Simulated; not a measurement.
Single-point calculation, with input and output: HBr (charge +1)

- system: HBr, charge +1, multiplicity 2
- method: PBE0/def2-TZVP, UKS

The geometry is that of the parent species in another charge or spin state. The geometry comes from this level: PBE0-D4/def2-TZVP.

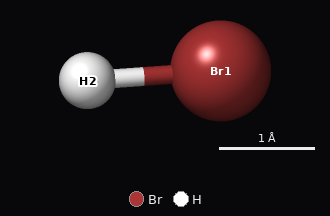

Fig. 1: The structure (ball-and-stick view, seen at a tilt; atoms are numbered from 1 in the order of the input). Bond lengths as drawn: Br–H 1.42 Å.

### The input
```yaml
crystal:
  periodic: [false, false, false]
  atoms:
    - symbol: Br
      position_ang: [-0.603220, 0.217960, -0.305050]
    - symbol: H
      position_ang: [0.603220, -0.217960, 0.305050]
basis:
  gaussian:
    orbitals: def2-TZVP
    final_grid: {core_spheres: 8, valence_spheres: 7, degree: 29}
hamiltonian: {xc: {name: PBE0}}
magnetization: {spin_polarized: true, initial_magnetization: 1}
total_charge: 1
```

Run as:
```bash
dft run in.yaml --threads 1 --pin off --max-ram 3480MiB --events-out events.jsonl --progress --plain --runs-dir runs
```

### What the program printed
```
Functional definition: PBE0
  name "PBE0"
  parameter a = 0.25
  parameter kappa = 0.804
  parameter beta = 0.06672455060314922
  exchange = (1 - a)*pbe_x(kappa = kappa, mu = beta*pi^2/3) + a*exact_x
  correlation = pbe_c(beta = beta)
374 factors; integrals over basis functions are off by at most 1.4e-3 eV
mean field evaluation 1: about -70042.3571 eV, gradient 1.1e1 eV
mean field evaluation 2: about -70042.6651 eV, gradient 9.3e0 eV
mean field evaluation 4: about -70042.8335 eV, gradient 8.2e-1 eV
mean field evaluation 8: about -70042.8523 eV, gradient 1.2e-2 eV
mean field evaluation 16: about -70042.8523 eV, gradient 4.2e-5 eV
mean field -70042.85230615 eV, -2574.0273455004 hartree, gradient 4.2e-5 eV, S^2 0.753658; 0 other end points of the search recorded, 0 dependent functions left out
reference -70042.85232368 eV, -2574.0273461446 hartree; 18, 17 occupied and 36, 37 virtual orbitals, 374 factors
Total energy: -70042.85232368 eV, -2574.0273461446 hartree
```

### Summary

- outcome: converged
- total energy: −2574.027346 hartree
- basis functions: 54
- ⟨S²⟩: 0.754
- SCF solution under orbital rotations: stable
- hardware: 1 thread of Arm Neoverse V1, 24 GiB of memory available, shared host
- wall time: 0.78 s
- peak memory: 0.089 GiB
